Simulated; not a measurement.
# NO on Fe(100): the work function

The potential energy of an electron, averaged over planes parallel to the surface, for a clean slab of Fe(100) and one with NO on its upper face (PBE). Zero is each slab's Fermi level.

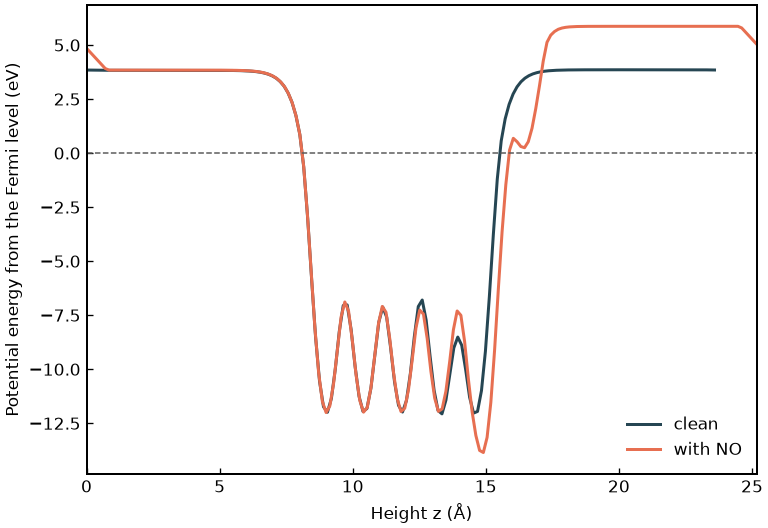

The layer holds 0.5 NO for each atom of the metal's top layer. NO raises the work function of the covered face from 3.86 to 5.87 eV; the bare lower face of the same slab stays at 3.84 eV. A rise means that the layer carries a dipole with its negative end outwards. The slopes at the cell's edges are the counter-step of the dipole correction.

Unless a measurement is named, the values are calculated.

Wall times of the underlying runs (PBE, spin-polarised, cutoff 420 eV), all on 4 threads of Intel Xeon 6975P-C (Granite Rapids), shared host:

| run | formula | atoms | k-mesh | wall time |
| --- | --- | --- | --- | --- |
| relaxation of atoms | Fe | 5 | 10×10×1 | 35 s |
| relaxation of atoms and DOS | Fe10NO | 24 | 5×5×1 | 9 min |
